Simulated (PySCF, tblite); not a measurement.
# C₄H₁₅GeNSi: geometry, infrared bands and NMR shifts

Wanted: the infrared bands and NMR shifts of C₄H₁₅GeNSi (`C[CH2][GeH2][CH2]C[SiH2]N`), by calculation.

Programs: tblite 0.8.0 and PySCF 2.14.0, with density-fitted response routines of our own. Each step states its level of theory. These are calculated values for one molecule in the gas phase, unless marked as measured. Atoms count from 0, in the outputs and in this text.

## 1. The starting structure

22 atoms, charge 0, multiplicity 1; geometry from: force field or distance geometry start.

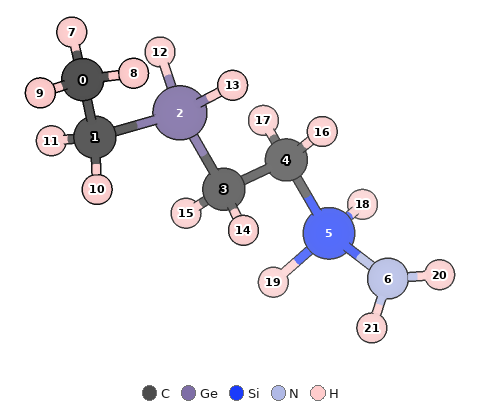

As it starts; carbon dark grey, germanium purple, silicon blue, nitrogen light blue, hydrogen pink, atoms numbered; sticks join atoms by distance.

## 2. Relaxing the molecule with GFN2-xTB

What the job is given:

```
{"job": {"kind": "relax", "xc": "GFN2-xTB", "basis": "xTB"}, "charge": 0, "multiplicity": 1}
C     -3.897000     0.548300    -0.062100
C     -2.776300    -0.392800     0.340300
Ge    -1.200400     0.200400    -0.619700
C      0.463400    -0.417200     0.116600
C      1.565900     0.071200    -0.799600
Si     3.177400    -0.525500    -0.101500
N      3.797900     0.580400     1.135500
H     -4.079200     0.362800    -1.133500
H     -3.472800     1.568600     0.060900
H     -4.800800     0.403100     0.558800
H     -2.637600    -0.413700     1.447100
H     -2.998600    -1.447700     0.054000
H     -1.415500    -0.239300    -2.088000
H     -1.190500     1.763500    -0.558500
H      0.671300    -0.009200     1.128700
H      0.462100    -1.538900     0.163700
H      1.531100     1.171700    -0.941800
H      1.338300    -0.412200    -1.803500
H      4.103400    -0.705900    -1.226300
H      2.935300    -1.852800     0.519700
H      4.655000     1.086900     0.904500
H      3.757200     0.217500     2.102400
```

On the command line:

```sh
OMP_NUM_THREADS=1 python probes_run.py task.json out
```

One launch serves the whole session: the jobs run in the order shown.

What it wrote:

```text
step      E/eV     max force
  0    -619.29160    1.515
  1    -619.46527    0.667
  2    -619.53676    0.692
  3    -619.57643    0.490
  4    -619.60920    0.378
  5    -619.62960    0.348
  6    -619.65391    0.380
  7    -619.67800    0.415
  8    -619.70095    0.349
  9    -619.71979    0.276
 10    -619.73614    0.297
 11    -619.75146    0.290
 12    -619.76636    0.306
 13    -619.77811    0.199
 14    -619.78587    0.203
 15    -619.79117    0.169
 16    -619.79548    0.135
 17    -619.79962    0.140
 18    -619.80321    0.149
 19    -619.80582    0.121
 20    -619.80778    0.092
 21    -619.80953    0.101
 22    -619.81119    0.114
 23    -619.81256    0.091
 24    -619.81353    0.086
 25    -619.81434    0.084
 26    -619.81529    0.102
 27    -619.81642    0.101
 28    -619.81750    0.069
 29    -619.81836    0.061
 30    -619.81910    0.075
 31    -619.81994    0.103
 32    -619.82086    0.100
 33    -619.82160    0.061
 34    -619.82212    0.043
 35    -619.82253    0.058
 36    -619.82294    0.073
 37    -619.82333    0.059
 38    -619.82365    0.031
 39    -619.82391    0.035
 40    -619.82416    0.057
 41    -619.82440    0.058
 42    -619.82462    0.039
 43    -619.82483    0.031
 44    -619.82508    0.044
 45    -619.82538    0.067
 46    -619.82569    0.065
 47    -619.82597    0.042
 48    -619.82620    0.042
 49    -619.82643    0.040
 50    -619.82665    0.043
 51    -619.82686    0.032
 52    -619.82710    0.038
 53    -619.82741    0.047
 54    -619.82783    0.066
 55    -619.82828    0.076
 56    -619.82864    0.062
 57    -619.82892    0.038
 58    -619.82928    0.078
 59    -619.82985    0.108
 60    -619.83068    0.111
 61    -619.83162    0.073
 62    -619.83249    0.066
 63    -619.83339    0.087
 64    -619.83454    0.139
 65    -619.83616    0.153
 66    -619.83810    0.106
 67    -619.83971    0.116
 68    -619.84049    0.130
 69    -619.84194    0.102
 70    -619.84282    0.074
 71    -619.84371    0.097
 72    -619.84466    0.064
 73    -619.84565    0.092
 74    -619.84662    0.122
 75    -619.84747    0.083
 76    -619.84834    0.081
 77    -619.84957    0.061
 78    -619.85041    0.062
 79    -619.85200    0.097
 80    -619.85355    0.092
 81    -619.85544    0.205
 82    -619.85822    0.138
 83    -619.86175    0.125
 84    -619.86863    0.247
 85    -619.87120    0.335
 86    -619.87567    0.213
 87    -619.88181    0.326
 88    -619.88321    0.505
 89    -619.88847    0.202
 90    -619.89325    0.147
 91    -619.89669    0.304
 92    -619.89900    0.150
 93    -619.90175    0.094
 94    -619.90354    0.086
 95    -619.90489    0.085
 96    -619.90618    0.085
 97    -619.90749    0.107
 98    -619.90895    0.083
 99    -619.90979    0.086
100    -619.91050    0.060
101    -619.91127    0.071
102    -619.91220    0.059
103    -619.91305    0.077
104    -619.91369    0.043
105    -619.91412    0.070
106    -619.91451    0.045
107    -619.91487    0.052
108    -619.91519    0.044
109    -619.91548    0.041
110    -619.91575    0.038
111    -619.91596    0.035
112    -619.91618    0.029
113    -619.91643    0.031
114    -619.91673    0.036
115    -619.91700    0.034
116    -619.91718    0.037
117    -619.91733    0.034
118    -619.91752    0.034
119    -619.91782    0.046
120    -619.91818    0.040
121    -619.91842    0.027
122    -619.91852    0.023
123    -619.91859    0.028
124    -619.91868    0.021
125    -619.91877    0.016
126    -619.91882    0.014
127    -619.91886    0.014
128    -619.91893    0.020
129    -619.91902    0.021
130    -619.91910    0.019
131    -619.91918    0.020
132    -619.91925    0.026
133    -619.91933    0.024
134    -619.91941    0.022
135    -619.91948    0.020
136    -619.91956    0.017
137    -619.91964    0.017
138    -619.91972    0.021
139    -619.91980    0.019
140    -619.91988    0.017
141    -619.91997    0.018
142    -619.92006    0.021
143    -619.92015    0.019
144    -619.92023    0.016
145    -619.92030    0.015
146    -619.92037    0.017
147    -619.92041    0.013
148    -619.92045    0.012
149    -619.92048    0.011
150    -619.92051    0.012
151    -619.92055    0.016
152    -619.92060    0.016
153    -619.92064    0.017
154    -619.92068    0.018
155    -619.92072    0.015
156    -619.92075    0.012
157    -619.92078    0.012
158    -619.92081    0.009
```

The steps of the relaxation: (not every step is listed)

```csv
step,energy from step 0 (eV),largest force (eV/Å)
0,0.0000,1.5150
1,-0.1737,0.6668
2,-0.2452,0.6923
3,-0.2848,0.4897
4,-0.3176,0.3776
5,-0.3380,0.3477
6,-0.3623,0.3799
7,-0.3864,0.4152
8,-0.4094,0.3493
22,-0.5196,0.1138
36,-0.5313,0.0726
50,-0.5350,0.0429
64,-0.5429,0.1393
78,-0.5588,0.0619
92,-0.6074,0.1496
106,-0.6229,0.0450
120,-0.6266,0.0400
134,-0.6278,0.0222
148,-0.6288,0.0124
153,-0.6290,0.0168
154,-0.6291,0.0180
155,-0.6291,0.0151
156,-0.6291,0.0117
157,-0.6292,0.0122
158,-0.6292,0.0094
```

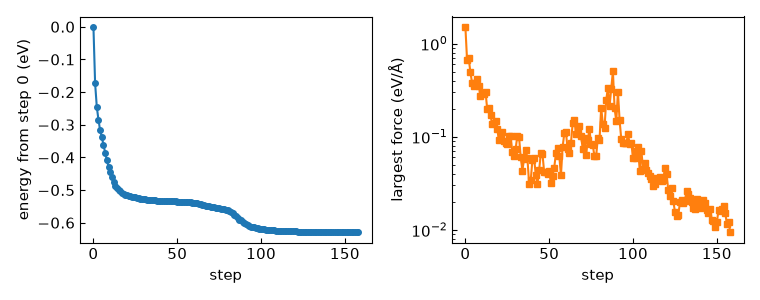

Energy and force, step by step.

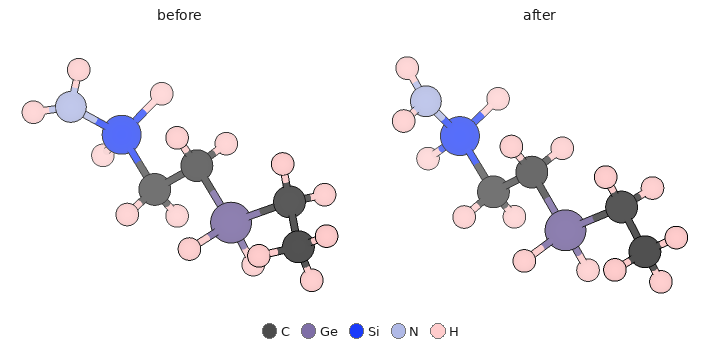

Before and after, at one scale.

Distances of close pairs at the start and the end, largest changes first:

| bond | before (Å) | after (Å) | change (Å) |
| --- | --- | --- | --- |
| Ge2–C3 | 1.921 | 1.983 | +0.062 |
| Ge2–H13 | 1.564 | 1.513 | -0.052 |
| C1–Ge2 | 1.938 | 1.987 | +0.049 |
| Si5–N6 | 1.771 | 1.724 | -0.047 |
| C4–H17 | 1.137 | 1.091 | -0.046 |
| C4–Si5 | 1.855 | 1.899 | +0.044 |
| Ge2–H12 | 1.548 | 1.512 | -0.036 |
| C3–H15 | 1.123 | 1.091 | -0.031 |

The next job starts from the end point, and lists it.

## 3. Vibrational analysis with GFN2-xTB

What the job is given:

```
{"job": {"kind": "ir", "xc": "GFN2-xTB", "basis": "xTB"}, "charge": 0, "multiplicity": 1}
C     -4.067522     0.455323    -0.064428
C     -2.768057    -0.148140     0.448708
Ge    -1.184722     0.362027    -0.637898
C      0.533286    -0.332299     0.069344
C      1.703615    -0.057027    -0.868890
Si     3.355158    -0.681496    -0.170312
N      3.595532     0.180549     1.303626
H     -4.244751     0.158482    -1.096504
H     -4.022996     1.542258    -0.030703
H     -4.913865     0.126080     0.537292
H     -2.603084     0.156861     1.483652
H     -2.846167    -1.236964     0.453182
H     -1.388247    -0.108766    -2.060301
H     -1.118357     1.868047    -0.762638
H      0.727163     0.120390     1.042997
H      0.441741    -1.406479     0.239564
H      1.759013     1.015958    -1.067014
H      1.509466    -0.530389    -1.832886
H      4.397348    -0.500969    -1.196160
H      3.277548    -2.090178     0.222457
H      3.454432     1.178581     1.311974
H      4.393057    -0.052463     1.872519
```

What it wrote:

```text
mode    cm-1     km/mol
  1      29.3      0.62
  2      36.7      0.51
  3      53.7      0.07
  4      66.7      0.23
  5      83.9      0.53
  6     152.4      3.24
  7     185.0      3.29
  8     209.3      8.32
  9     210.5      0.42
 10     241.1      8.63
 11     271.2      2.01
 12     379.4     32.24
 13     500.3     34.09
 14     540.1    191.94
 15     551.4     18.71
 16     556.0     39.16
 17     578.0     54.92
 18     620.0    154.39
 19     667.4    124.15
 20     681.4    144.30
 21     717.4    166.87
 22     742.3     22.89
 23     747.3     64.79
 24     793.1    147.27
 25     820.3     27.13
 26     845.9    216.45
 27     860.6    239.00
 28     906.1    182.29
 29     970.9     13.76
 30    1008.7     12.40
 31    1058.1     57.64
 32    1061.8      3.12
 33    1070.4     19.15
 34    1181.8     39.37
 35    1235.0      5.09
 36    1263.4      1.19
 37    1264.0      1.23
 38    1300.0      3.98
 39    1413.9      0.40
 40    1464.5      0.50
 41    1468.1      0.03
 42    1488.9      2.33
 43    1502.6      1.60
 44    1503.6      3.02
 45    1525.1     48.22
 46    1897.2    309.58
 47    1958.9    543.17
 48    2163.0    451.15
 49    2247.8    270.04
 50    2946.0      6.16
 51    2950.1     14.67
 52    2953.8    137.21
 53    2965.0     10.28
 54    2967.8     62.75
 55    2975.2     37.63
 56    3004.6     70.53
 57    3015.8     50.78
 58    3023.0     24.83
 59    3469.3      2.37
 60    3505.1      2.29
```

Which atoms move in the most intense modes:

```
cm⁻¹  km/mol                                   atoms
 540   191.9             H21 35 %, H20 29 %, N6 17 %
 846   216.4  H20 22 %, H21 21 %, Si5 13 %, H18 11 %
 861   239.0                      H13 48 %, H12 47 %
 906   182.3                       N6 41 %, Si5 39 %
1897   309.6                      H13 53 %, H12 46 %
1959   543.2                      H12 53 %, H13 45 %
2163   451.1                                H18 95 %
2248   270.0                                H19 95 %
```

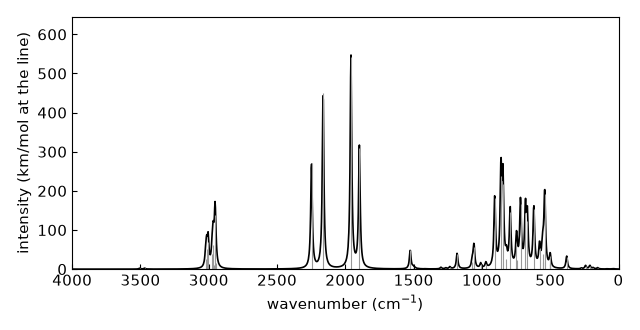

The infrared spectrum from these modes, unscaled. Lines are broadened to a width of 14 cm⁻¹ (Lorentzian).

## 4. NMR shieldings: PBE0/pcSseg-1

The job, as its differences from that of step 3:

```diff
@@ -1,2 +1,2 @@
-{"job": {"kind": "ir", "xc": "GFN2-xTB", "basis": "xTB"}, "charge": 0, "multiplicity": 1}
+{"job": {"kind": "nmr", "xc": "PBE0", "basis": "pcSseg-1"}, "charge": 0, "multiplicity": 1}
 C     -4.067522     0.455323    -0.064428
```

Method: GIAO PBE0/pcSseg-1 NMR shielding, non-relativistic, gas phase.

What it wrote:

```text
coarse grid: 76752 points
cycle   1  E = -2581.7018761014  dE = -3.734e-01  |g| = 1.005e+00  |ddm| = 4.081e+00
cycle   2  E = -2581.6329486775  dE =  6.893e-02  |g| = 1.109e+00  |ddm| = 1.347e+00
cycle   3  E = -2581.8158809948  dE = -1.829e-01  |g| = 1.109e-01  |ddm| = 8.949e-01
cycle   4  E = -2581.8183822944  dE = -2.501e-03  |g| = 4.262e-02  |ddm| = 1.351e-01
cycle   5  E = -2581.8186931072  dE = -3.108e-04  |g| = 6.828e-03  |ddm| = 3.616e-02
cycle   6  E = -2581.8187026422  dE = -9.535e-06  |g| = 1.661e-03  |ddm| = 7.697e-03
final grid: 161368 points
cycle   7  E = -2581.8186829348  dE =  2.063e-07  |g| = 1.943e-03  |ddm| = 3.673e-03
cycle   8  E = -2581.8186823317  dE =  6.031e-07  |g| = 2.524e-03  |ddm| = 3.915e-03
cycle   9  E = -2581.8186838857  dE = -1.554e-06  |g| = 1.736e-04  |ddm| = 2.167e-03
cycle  10  E = -2581.8186838901  dE = -4.381e-09  |g| = 2.376e-05  |ddm| = 1.537e-04
cycle  11  E = -2581.8186838902  dE = -1.273e-10  |g| = 3.626e-06  |ddm| = 2.318e-05
converged SCF energy = -2581.8186838902

GIAO shielding tensors (ppm)
atom      isotropic    diamagn.    paramagn.     s11        s22        s33       span
  0 C      174.052     243.493     -69.442    165.305    167.880    188.969     23.664
  1 C      177.610     252.716     -75.106    168.566    174.245    190.020     21.455
  2 Ge    1435.740    2758.471   -1322.731   1317.689   1381.972   1607.561    289.872
  3 C      176.653     255.634     -78.981    163.385    174.705    191.868     28.483
  4 C      174.254     251.689     -77.435    161.537    173.804    187.421     25.884
  5 Si     378.961     878.925    -499.964    344.814    363.767    428.303     83.489
  6 N      263.957     314.462     -50.505    223.268    264.216    304.387     81.118
  7 H       30.669      28.004       2.665     25.521     29.481     37.004     11.483
  8 H       30.659      28.258       2.401     25.588     29.330     37.058     11.470
  9 H       30.228      25.542       4.686     24.807     27.252     38.625     13.818
 10 H       30.779      33.715      -2.936     24.880     30.453     37.005     12.125
 11 H       30.775      33.293      -2.518     24.970     30.279     37.075     12.105
 12 H       27.982      32.397      -4.415     21.295     24.276     38.376     17.081
 13 H       27.966      32.498      -4.532     21.336     24.251     38.311     16.976
 14 H       30.203      36.082      -5.879     23.141     31.481     35.987     12.846
 15 H       30.872      35.637      -4.765     24.427     31.537     36.652     12.225
 16 H       30.954      33.050      -2.096     25.760     30.940     36.162     10.403
 17 H       31.001      32.285      -1.284     25.147     30.968     36.888     11.741
 18 H       26.616      27.558      -0.942     22.637     24.716     32.495      9.858
 19 H       27.120      29.071      -1.950     24.239     25.201     31.921      7.683
 20 H       32.005      31.990       0.015     24.223     29.635     42.157     17.934
 21 H       31.748      27.246       4.502     23.803     26.914     44.528     20.725
```

Run time: 55 s. Hardware: 1 thread of Arm Neoverse V1, shared host; peak memory 1.1 GiB.

The references, computed at this level on geometries of the same kind, shield at (ppm): 1H TMS 31.72, 13C TMS 186.9, 29Si TMS 349.2, 15N NH3 267.7, 73Ge GeMe4 1331. Their shielding less the atom's gives the shift. The references are single molecules in the gas phase, so shifts against H2O, NH3, PH3, H3PO4 or CFCl3 are not on the usual liquid scales and can be off by tens of ppm. Atoms listed in one row are averaged.

```csv
atoms,environment,σ (ppm),δ (ppm)
C0,methyl carbon,174.1,12.9
C4,sp3 CH2 bonded to Si,174.3,12.7
C3,sp3 CH2 bonded to Ge,176.7,10.3
C1,sp3 CH2 bonded to Ge,177.6,9.3
"H18, H19","hydrogen on a silicon bonded to C, N",26.87,4.85
"H12, H13",hydrogen on a germanium bonded to 2 C,27.97,3.74
"H7, H8, H9",hydrogen on a methyl carbon,30.52,1.20
"H14, H15",hydrogen on an sp3 CH2 bonded to Ge,30.54,1.18
"H10, H11",hydrogen on an sp3 CH2 bonded to Ge,30.78,0.94
"H16, H17",hydrogen on an sp3 CH2 bonded to Si,30.98,0.74
"H20, H21",hydrogen on a nitrogen bonded to Si,31.88,-0.16
Ge2,"germanium bonded to 2 C, 2 H",1436,-105
Si5,"silicon bonded to C, N, 2 H",379.0,-29.8
N6,"nitrogen bonded to Si, 2 H",264.0,3.8
```

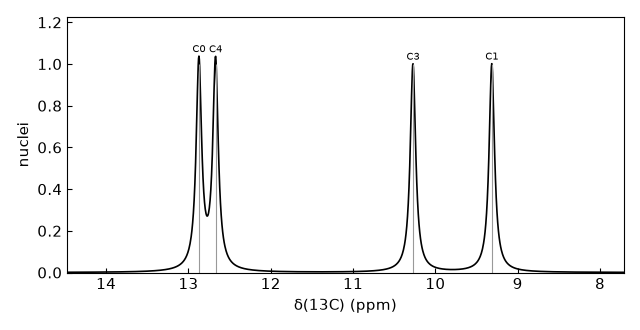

13C lines at the computed shifts, without couplings. Lines are broadened to a width of 0.08 ppm (Lorentzian).

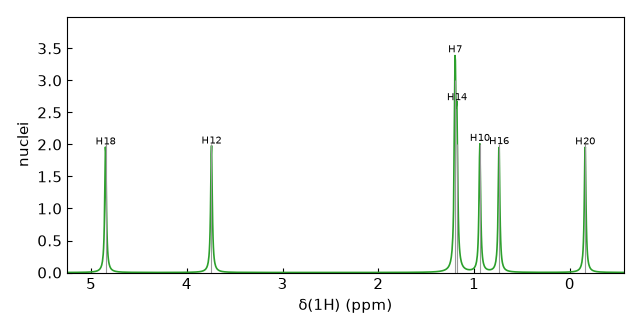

1H lines at the computed shifts, without couplings. Lines are broadened to a width of 0.02 ppm (Lorentzian).

Charges from the same density, by scheme (e):

```csv
atoms,Mulliken,IAO,Hirshfeld,ESP fit
C0,-0.27,-0.41,-0.12,-0.20
C1,-0.53,-0.49,-0.15,0.03
Ge2,0.43,0.61,0.33,0.23
C3,-0.51,-0.48,-0.15,-0.04
C4,-0.54,-0.54,-0.16,-0.22
Si5,0.78,0.90,0.37,0.69
N6,-0.63,-0.84,-0.32,-1.07
```

Hirshfeld charges:

C0 -0.12; C1 -0.15; Ge2 0.33; C3 -0.15; C4 -0.16; Si5 0.37; N6 -0.32; H7 0.04; H8 0.04; H9 0.04; H10 0.03; H11 0.03; H12 -0.08; H13 -0.09; H14 0.03; H15 0.03; H16 0.04; H17 0.04; H18 -0.10; H19 -0.09; H20 0.11; H21 0.12

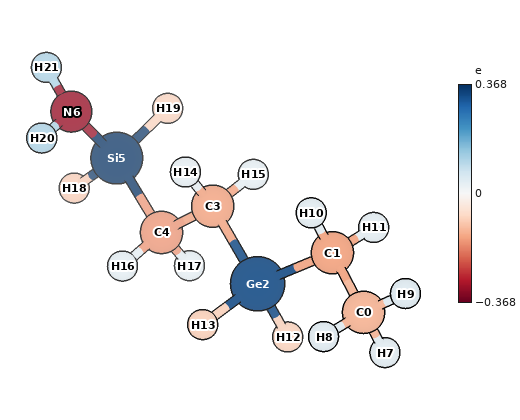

Hirshfeld charges, as colours on the atoms.

Mayer bond orders: C0–C1 1.04, C1–Ge2 0.95, Ge2–C3 0.95, C3–C4 1.01, C4–Si5 0.90, Si5–N6 1.03.

## 5. Summary of results

| quantity | value |
| --- | --- |
| strongest single infrared mode (GFN2-xTB) | 1959 cm⁻¹, 543 km/mol |
| zero-point energy (GFN2-xTB) | 109.9 kcal/mol |
| 13C shifts against TMS (PBE0/pcSseg-1) | 12.9, 12.7, 10.3, 9.3 ppm |
| 1H shifts against TMS (PBE0/pcSseg-1, means over atoms taken as alike) | 4.85, 3.74, 1.20, 1.18, 0.94, 0.74, -0.16 ppm |
| 73Ge shifts against GeMe4 (PBE0/pcSseg-1) | -105 ppm |
| 29Si shifts against TMS (PBE0/pcSseg-1) | -29.8 ppm |
| 15N shifts against NH3 (PBE0/pcSseg-1) | 3.8 ppm |

Over 158 steps the energy fell by 0.629 eV; of the close pairs, Ge2–C3 changed most, 1.921 to 1.983 Å. No mode is imaginary among the 60: a minimum at this level. The strongest single mode, at 1959 cm⁻¹, moves mainly H12 and H13. Unscaled tight-binding wavenumbers are off by several per cent, some by more. Its intensities can rank the bands wrongly. At PBE0/pcSseg-1: Shielding is most anisotropic at Ge2 (span 290 ppm, paramagnetic term -1323 ppm). Spin-orbit coupling is left out, which matters for shieldings and couplings at and beside the heavy atoms.
